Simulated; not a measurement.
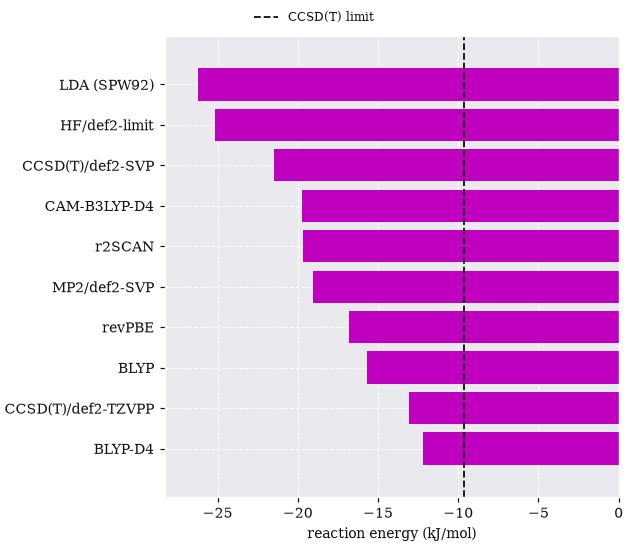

Electronic reaction energy of CH₈N₂Sn (N[CH2][SnH2][NH2]) + BNH₄ (BN) → SnNH₅ ([NH2][SnH3]) + CH₇BN₂ (NBCN) (SMILES in brackets) at several levels (functionals in def2-TZVPP unless a basis is named), isolated molecules at PBE0-D4 triple-zeta geometries, minima by their frequencies, no zero-point or thermal terms. The line is frozen-core CCSD(T) at the basis limit (MP2 extrapolated from triple and quadruple zeta, plus CCSD(T) less MP2 in a smaller set). No dispersion term is added to r2SCAN, revPBE and BLYP. The distance of CCSD(T)/def2-SVP, MP2/def2-SVP and CCSD(T)/def2-TZVPP to the limit includes basis error. Core potentials past Kr.

Which level comes closest to the line (CCSD(T) limit), and which misses most?

Closest BLYP-D4 (−12.2 kJ/mol), against −9.6 kJ/mol; farthest LDA (SPW92) (−26.2 kJ/mol).

Give the values.

```
             level  kJ/mol  less CCSD(T) limit
       LDA (SPW92)   −26.2               −16.6
     HF/def2-limit   −25.2               −15.5
  CCSD(T)/def2-SVP   −21.5               −11.8
      CAM-B3LYP-D4   −19.8               −10.1
            r2SCAN   −19.7               −10.0
      MP2/def2-SVP   −19.1                −9.4
            revPBE   −16.8                −7.1
              BLYP   −15.7                −6.1
CCSD(T)/def2-TZVPP   −13.1                −3.4
           BLYP-D4   −12.2                −2.5
     CCSD(T) limit    −9.6                 0.0
```

Note: outer-core shells are correlated without core-valence functions, which makes the correlated values less sure; spin-orbit coupling is left out, and with Sn it can shift these values; one conformer of each flexible molecule.
